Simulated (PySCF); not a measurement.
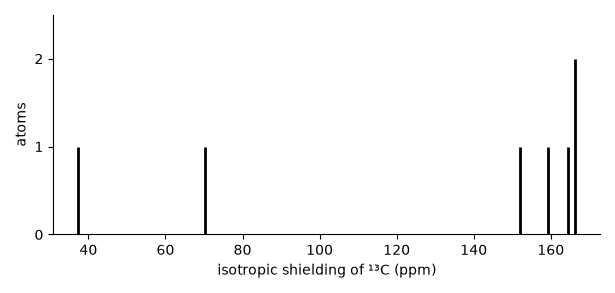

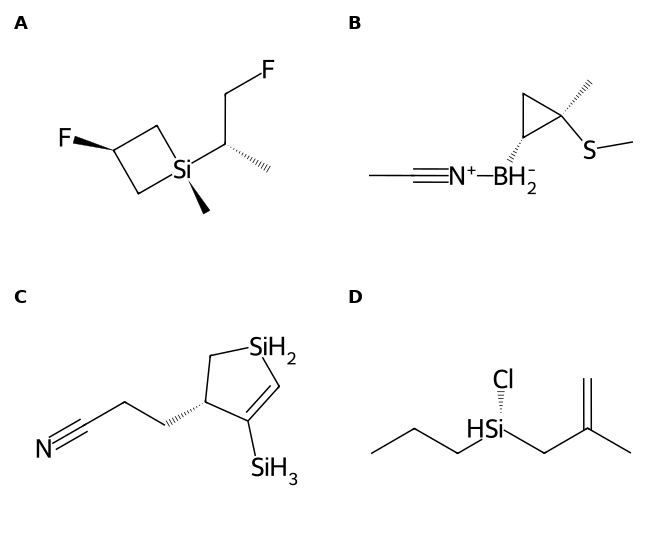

The sticks are computed shieldings of one of the molecules, for one fixed geometry (GFN2-xTB) with near-equal lines merged to their mean. Low shielding means a high chemical shift. Method: GIAO PBE0/pcSseg-1 NMR shielding, non-relativistic, gas phase (PySCF 2.14.0).

Question: Which molecule gives this pattern?

Answer: D, `C=C(C)C[Si@@H](Cl)CCC`. Its 7 C atoms give lines at 37.3, 70.2, 152.1, 159.4, 164.5, 166.4 (2 atoms) ppm.

The geometry is semi-empirical. Around B, Si such bond lengths and angles can be off by a tenth of an ångström or more and by several degrees, and values that hang on the shape move with them.

Run times: 4 timed runs behind this (PBE0/pcSseg-1 NMR shielding; inputs of 23 to 24 atoms) took 1.9 to 2.8 min of wall time each, on one thread of AMD EPYC. The hosts were shared with other jobs, which can slow a run.
